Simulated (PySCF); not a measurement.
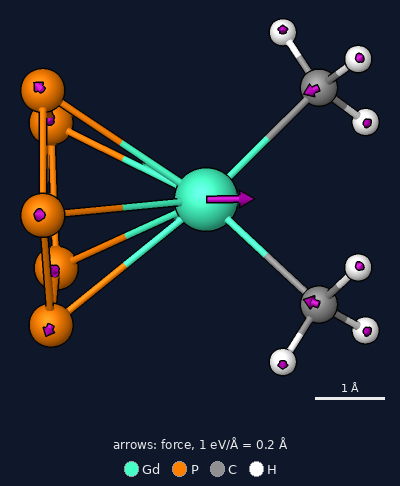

Starting geometry of C2H6GdP5 with the computed forces as purple arrows. The picture is a ball-and-stick view, seen at a tilt.

The calculation used RKS TPSS, Gd lcecp-1-SVP with ECP53, P def2-SVP, C def2-SVP, H def2-SVP; non-relativistic Hamiltonian with scalar-relativistic core potentials; density fitting in PySCF.

The input:
```
mol = gto.M(atom='''
Gd     0.00000    -0.00000    -0.88622
P      0.00000     1.80000     1.40348
P     -1.71190     0.55620     1.40348
P     -1.05800    -1.45620     1.40348
P      1.05800    -1.45620     1.40348
P      1.71190     0.55620     1.40348
C      1.83660    -0.00000    -2.52722
H      1.76510     0.89000    -3.15242
H      2.79220    -0.00000    -2.00292
H      1.76510    -0.89000    -3.15242
C     -1.83660    -0.00000    -2.52722
H     -1.76510    -0.89000    -3.15242
H     -2.79220    -0.00000    -2.00292
H     -1.76510     0.89000    -3.15242''',
    basis={'Gd': 'lcecp-1-SVP', 'P': 'def2-SVP', 'C': 'def2-SVP', 'H': 'def2-SVP'},
    ecp={'Gd': 'lcecp-1-SVP'},
    charge=0, spin=0)
mf = dft.RKS(mol, xc='TPSS')
mf.grids.atom_grid = (50, 194)  # f atoms: at least (60, 302), unpruned
mf = mf.density_fit()  # Gd AutoAux, P def2-universal-JKFIT, C def2-universal-JKFIT, H def2-universal-JKFIT
mf.conv_tol = 1e-08; mf.max_cycle = 55
mf.kernel(dm0)
# quasi-Newton relaxation in Cartesian coordinates to a largest gradient under 0.00045 Eh/bohr, steps kept in the point group
```

Run as
```bash
OMP_NUM_THREADS=4 python run.py
```

What follows when this structure is relaxed?

It isn't relaxed: the largest force vector, on Gd1, is 3.62 eV/Å. The final displacements follow the starting forces only in part (cosine between the two patterns 0.54). The energy falls by 15.0 kcal/mol in 11 geometry steps. Largest force component: 3.6 eV/Å at the start, 0.018 eV/Å at the end. Gd1 moves most after the best rigid fit: 0.23 Å. By element the largest moves are Gd 0.23 Å, P 0.17 Å, H 0.15 Å, C 0.08 Å. Among the contacts that change: Gd1–P4 2.912 → 3.240 Å, Gd1–P3 2.913 → 3.217 Å, Gd1–P2 2.913 → 3.188 Å, Gd1–C11 2.463 → 2.395 Å. Bond angles that change, for instance: Gd1–C11–H13 109.5° → 118.3°, H12–C11–H14 109.5° → 105.4°, H12–C11–H13 109.5° → 106.4°. Cost: 2.4 min on 4 threads of Arm Neoverse V1 (shared host), peak memory 2.2 GiB.
